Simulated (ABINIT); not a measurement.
TaN

Input file:

```
pp_dirpath "./"
pseudos "Ta.upf, N.upf"

acell 2.73230769 2.73230769 2.73230769 Angstrom
rprim
     1.0000000000     0.0000000000     0.0000000000
     0.0000000000     1.0000000000     0.0000000000
     0.0000000000     0.0000000000     1.0000000000
ntypat 2
znucl 73 7
natom 2
typat 1 2
xred
     0.0000000000     0.0000000000     0.0000000000
     0.5000000000     0.5000000000     0.5000000000

ecut 35.0

kptopt 1
ngkpt 6 6 6
nshiftk 1
shiftk 0.0 0.0 0.0

ixc 41
fockdownsampling 2 2 2
hyb_mixing 0.25

nband 13
occopt 3
tsmear 0.00183747

nstep 60
toldfe 1.0e-7

iomode 3
prtwf 0
prteig 0
prtebands 0
enunit 2
prtvol 2
prtden 1
prtvha 1
prtvclmb 1
prtpot 1
prtelf 1
```

Command:

```sh
mpirun --bind-to none -np 4 abinit run.abi > log 2>&1
```

Below, planes, directions and counts refer to the conventional cell (a = 2.73 Å, b = 2.73 Å, c = 2.73 Å, α = 90.00°, β = 90.00°, γ = 90.00°).

Space group Pm-3m; a generated structure, not necessarily the stable one; built by placing these elements on a known structure type.

All numbers below come from ABINIT 10.8.3, Kohn-Sham DFT of a periodic cell, PBE0, PseudoDojo NC SR PBE v0.4.1 standard.

In a pseudopotential calculation such maps are meaningful between the atoms, not at the nuclei.

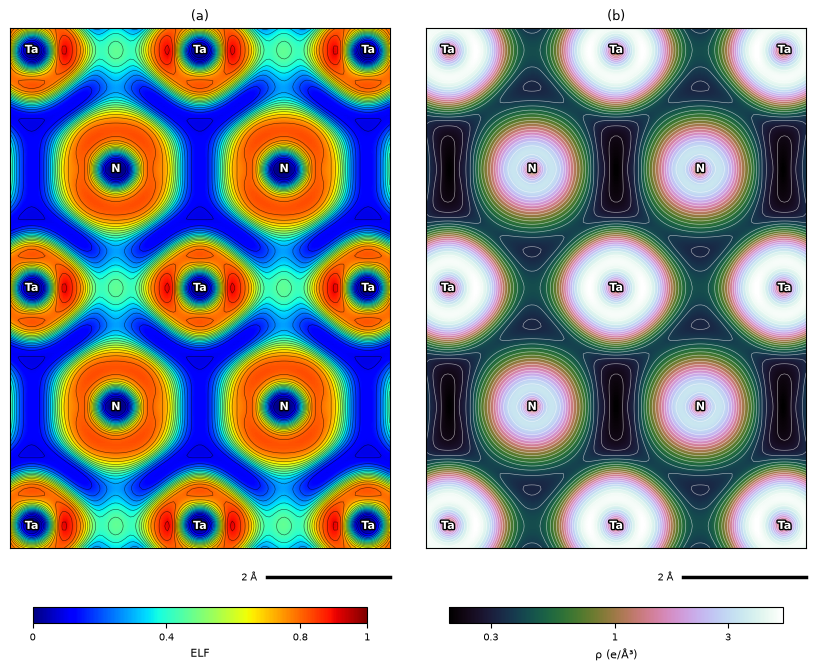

Figure 1. (a) electron localisation function; (b) valence charge density (pseudo) on the (11̄0) plane of the conventional cell.

What do the fields say about this system?

- The section cuts through Ta and N sites.
- Ta–N (2.37 Å): the density is about 0.4 e/Å³ at the midpoint; the ELF peaks at about 0.85 in the valence shell of N, 0.6 Å from its nucleus, and is about 0.15 at the midpoint (no shared electron pair shows on this line).
- Ta–Ta (2.73 Å): ρ at the midpoint is about 0.43 e/Å³; the ELF is about 0.45 at the midpoint.
- Between the atoms the lowest density in this plane is 0.2 e/Å³.
- The features right at Ta lie inside the core regions, where the map follows smoothed inner orbitals and isn't to be read closely.

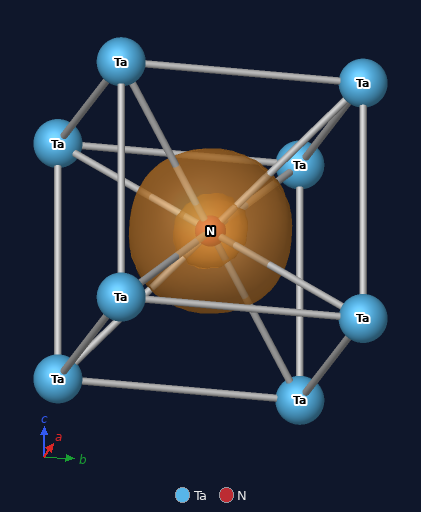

Figure 2. Isosurface of the ELF at 0.65 (orange), seen at an oblique angle. Only the valence region is drawn (cores and ρ < 0.01 e/Å³ removed). Sticks mark near contacts.

What do the ELF domains correspond to?

The surface consists of one region wrapped around N (its valence shell), counted in one cell of 2 atoms. Any copies at cell faces, edges or corners count once.

Timing: the PBE0 single point behind this (2 atoms in its input) took 3 min (wall time) on 4 MPI ranks of Arm Neoverse V2. The host was shared with other jobs.
